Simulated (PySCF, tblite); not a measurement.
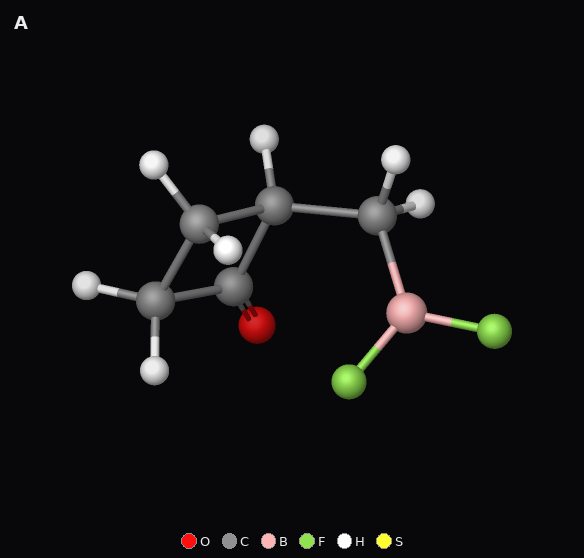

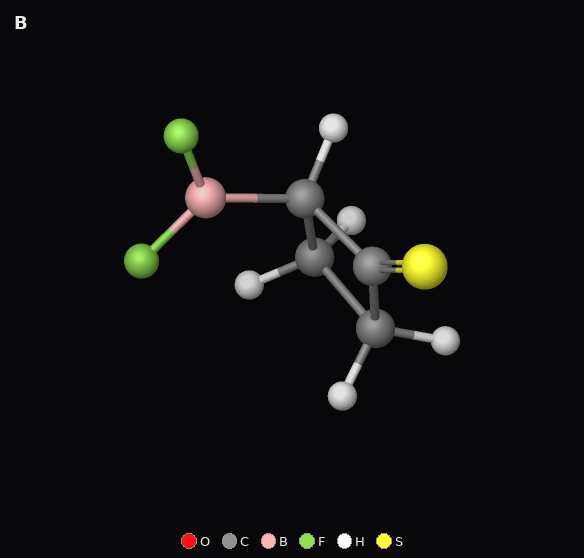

Two related species, optimised with GFN2-xTB; properties computed with PySCF 2.14.0. Both: charge 0, singlet.

Identify both.

Answer. A is C5H7BF2O (O=C1CC[C@H]1CB(F)F), B is C4H5BF2S (FB(F)[C@@H]1CCC1=S).

Compare them. With CAM-B3LYP/def2-SVPD: dipole moment (D), HOMO–LUMO gap (eV), HOMO energy (Kohn–Sham orbital) (eV), lowest vertical singlet excitation (eV), mean static polarisability (bohr³). With PBE0/pcSseg-1: shielding of B (ppm), Hirshfeld charge of B (e), IAO charge of B (e). With GFN2-xTB: mean B–C length (Å), mean B–F length (Å).

```json
{"quantity": "dipole moment (D)", "A": "3.72", "B": "3.28"}
{"quantity": "HOMO–LUMO gap (eV)", "A": "8.98", "B": "6.75"}
{"quantity": "HOMO energy (Kohn–Sham orbital) (eV)", "A": "−8.73", "B": "−7.97"}
{"quantity": "lowest vertical singlet excitation (eV)", "A": "4.24", "B": "2.54"}
{"quantity": "mean static polarisability (bohr³)", "A": "69.9", "B": "78.6"}
{"quantity": "shielding of B (ppm)", "A": "72.0", "B": "77.0"}
{"quantity": "Hirshfeld charge of B (e)", "A": "0.32", "B": "0.32"}
{"quantity": "IAO charge of B (e)", "A": "0.73", "B": "0.75"}
{"quantity": "mean B–C length (Å)", "A": "1.582", "B": "1.582"}
{"quantity": "mean B–F length (Å)", "A": "1.317", "B": "1.314"}
```

Each is one conformer, and GFN2-xTB frequency runs at these geometries show minima.

The geometry is semi-empirical. Around B such bond lengths and angles can be off by a tenth of an ångström or more and by several degrees, and values that hang on the shape move with them.

Wall-clock times with 13 to 16 atoms in the input: PBE0/pcSseg-1 NMR shielding in PySCF (2 runs), 26 to 40 s each; TDDFT CAM-B3LYP/def2-SVPD in PySCF (2 runs), 55 to 88 s each. They ran on one thread of Arm Neoverse V1. Each time covers all that its run computed. The hosts were shared with other jobs.
